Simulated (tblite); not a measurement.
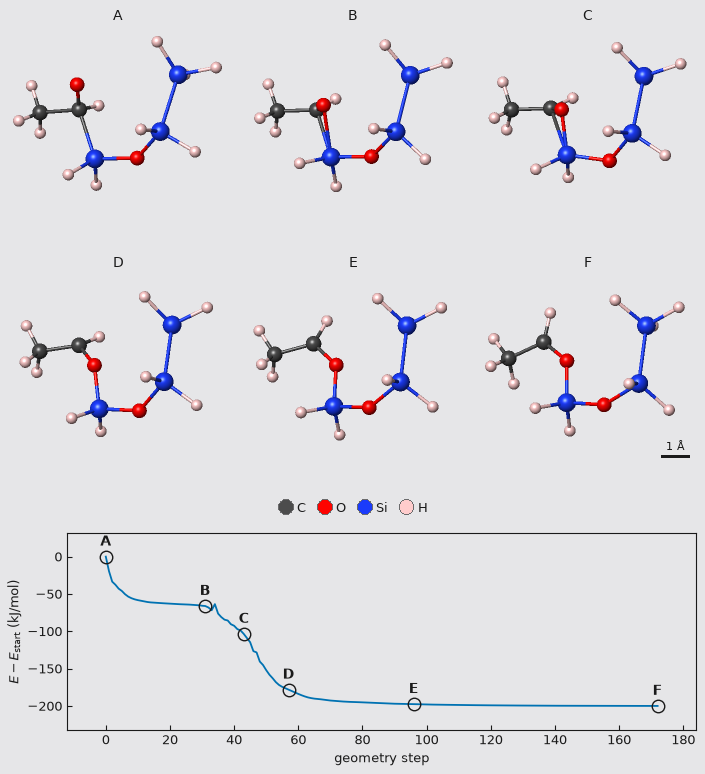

Frames of a relaxation of C2H11O2Si3 (multiplicity 2), marked on the history of the run. The picture is a ball-and-stick view, seen from a free direction.

Theory: GFN2-xTB geometry optimisation, gas phase in tblite 0.8.0. 

What happens along the run?

Over 172 geometry steps the energy falls by 200.0 kJ/mol. The largest move after the best rigid fit is that of an H atom, 1.60 Å. Largest moves by element: H 1.60 Å, O 1.40 Å, C 0.72 Å, Si 0.38 Å. Near-neighbour distances that change, for instance: O–Si 2.769 → 1.625 Å, C–Si 1.975 → 2.731 Å, C–C 1.560 → 1.477 Å, O–Si 1.668 → 1.606 Å. New bonds form, among them: O–Si (2.77 → 1.63 Å). Bonds break, among them: C–Si (1.97 → 2.73 Å). Bond angles that change, for instance: C–C–H 105.1° → 123.0°, C–C–O 107.4° → 121.5°, Si–O–Si 136.8° → 148.9°. Among other motions, groups turn about O–Si by about 50°, Si–Si by about 30°, O–Si by about 30°. Cost: 1.2 s on 1 thread of Arm Neoverse V2, with other jobs on the host. From step 0 to 31: an O atom moves most (0.87 Å), energy −66.1 kJ/mol. From step 31 to 43: an H atom moves most (0.35 Å), energy −37.3 kJ/mol. From step 43 to 57: an O atom moves most (0.52 Å), energy −74.7 kJ/mol. From step 57 to 96: an H atom moves most (0.62 Å), energy −19.3 kJ/mol. From step 96 to 172: an H atom moves most (0.64 Å), energy −2.49 kJ/mol.
